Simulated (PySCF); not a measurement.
# N2H (dinitrogen monohydride): U-wB97X/def2-TZVP (preoptimised minimum)

We compute an optimisation with harmonic vibrations of N2H (dinitrogen monohydride). 

Program for the calculation: PySCF 2.14.0.

2 further runs of the same task are left out: 2 set aside as unsound or not needed.

**1. The system as given**

N2H: 3 atoms, total charge 0, spin state doublet. As SMILES, `[N]=N`. Geometry: relaxed at GFN2-xTB symmetrised. The run starts from this shape.

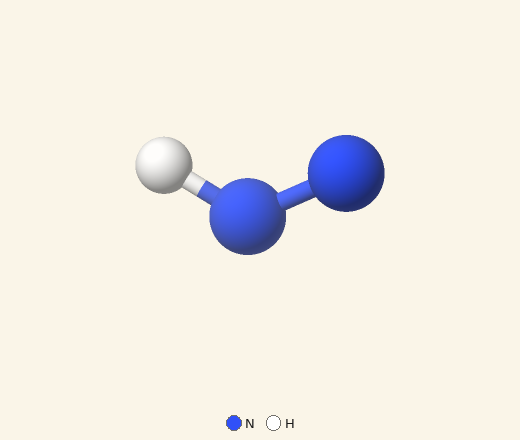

The structure, seen from a chosen angle (nitrogen blue, hydrogen white).

**2. An optimisation with harmonic vibrations at U-wB97X/def2-TZVP (preoptimised minimum)**

geometry.xyz reads:

```xyz
3
HN2
N      0.503777    -0.270552     0.247966
N     -0.454593     0.184508    -0.229994
H     -0.683473     1.195708    -0.249734
```

job.py reads:

```python
import numpy
from pyscf import gto, dft, symm
from pyscf.hessian import thermo
from pyscf.geomopt.geometric_solver import kernel as optimise

system = gto.M(
    atom='geometry.xyz',
    max_memory=1860,
    verbose=3,
    spin=1,
    basis='def2-tzvp',
)

mf = dft.UKS(system)
mf.xc = 'wb97x'
mf.grids.level = 4
mf.conv_tol = 1e-10
converged, mol_eq = optimise(mf, maxsteps=80)
print('converged:', converged)
print(mol_eq.tostring())

mf.reset(mol_eq)
system = mol_eq
mf.kernel()
e_tot = mf.e_tot
print(f'total energy: {e_tot:.8f} hartree')
hess = mf.Hessian().kernel()
modes = thermo.harmonic_analysis(system, hess)
print('frequencies (1/cm)', numpy.round(modes['freq_wavenumber'], 1))
symm.geom.TOLERANCE = 1e-3  # for the symmetry number
th = thermo.thermo(mf, modes['freq_au'], 298.15, 101325)
thermo.dump_thermo(system, th)
```

The run is started by

```
$ OMP_NUM_THREADS=1 python job.py
```

The program printed:

```text
maxiter                   80
----------------------------------------------------------
Custom engine selected.
Bonds will be generated from interatomic distances less than 1.20 times sum of covalent radii
9 internal coordinates being used (instead of 9 Cartesians)
Internal coordinate system (atoms numbered from 1):
Distance 1-2
Distance 2-3
Angle 1-2-3
Translation-X 1-3
Translation-Y 1-3
Translation-Z 1-3
Rotation-A 1-3
Rotation-B 1-3
Rotation-C 1-3
> ===== Optimization Info: ====
> Job type: Energy minimization
> Maximum number of optimization cycles: 80
> Initial / maximum trust radius (Angstrom): 0.100 / 0.300
> Convergence Criteria:
> Will converge when all 5 criteria are reached:
>  |Delta-E| < 1.00e-06
>  RMS-Grad  < 3.00e-04
>  Max-Grad  < 4.50e-04
>  RMS-Disp  < 1.20e-03
>  Max-Disp  < 1.80e-03
> === End Optimization Info ===

[... 7 lines left out ...]
WARN: Mole.unit (angstrom) is changed to Bohr
[... 1 line left out ...]
converged SCF energy = -110.043778844411  <S^2> = 0.75542563  2S+1 = 2.0054183
[... 7 lines left out ...]
Step    0 : Gradient = 1.365e-02/1.864e-02 (rms/max) Energy = -110.0437788444
[... 8 lines left out ...]
converged SCF energy = -110.045088361291  <S^2> = 0.75566913  2S+1 = 2.0056611
[... 16 lines left out ...]
converged SCF energy = -110.045140498973  <S^2> = 0.75581216  2S+1 = 2.0058037
[... 16 lines left out ...]
converged SCF energy = -110.045141096745  <S^2> = 0.75582521  2S+1 = 2.0058168
[... 9 lines left out ...]
Converged! =D
[... 1 line left out ...]
converged: True
[... 4 lines left out ...]
WARN: HOMO -0.117112334519231 >= LUMO -0.117112334519238

converged SCF energy = -110.045141096747  <S^2> = 0.75582605  2S+1 = 2.0058176
total energy: -110.04514110 hartree
frequencies (1/cm) [1123.3 1942.3 2970.9]
temperature 298.1500 [K]
pressure 101325.00 [Pa]
Rotational constants [GHz] 670.67871 47.19348 44.09095
Symmetry number 1
Zero-point energy (ZPE) 0.01375 [Eh]   36106.371 [J/mol]
                           tot       elec      trans        rot        vib
Entropy [J/mol/K]       224.101      5.763    150.751     67.342      0.245
Cv [J/mol/K]             26.097      0.000     12.472     12.472      1.154
Cp [J/mol/K]             34.411      0.000     20.786     12.472      1.154
Internal energy [J/mol]                      3718.434   3718.434  36168.075
Internal energy [Eh]   -110.02853  -110.04514
Enthalpy [J/mol]                             6197.391   3718.434  36168.075
Enthalpy [Eh]          -110.02759
Gibbs free energy [J/mol]                  -38749.064 -16359.691  36095.169
Gibbs free energy [Eh] -110.05304
```

It took 86 s on 1 thread of Intel Xeon 6975P-C (Granite Rapids), shared host; peak memory 1.1 GiB.

**3. Results**

At U-wB97X/def2-TZVP (preoptimised minimum):

```
                                                 quantity             value
                                             total energy     -110.04514 Eh
                                            dipole moment            2.01 D
                       HOMO energy (highest over α and β)          -8.68 eV
                        LUMO energy (lowest over α and β)           0.73 eV
                                                     ⟨S²⟩             0.756
                               lowest harmonic wavenumber         1123 cm⁻¹
                              highest harmonic wavenumber         2971 cm⁻¹
                                        zero-point energy       36.1 kJ/mol
ideal-gas entropy at 298.15 K (symmetry number 1 as used)  53.6 cal/(mol K)
```

**Reading.** At the final geometry: Bond lengths: N1–N2 1.166 Å, N2–H3 1.049 Å. Angles: N1–N2–H3 117.2°. All 3 modes are real, so the shape is a minimum at this level.
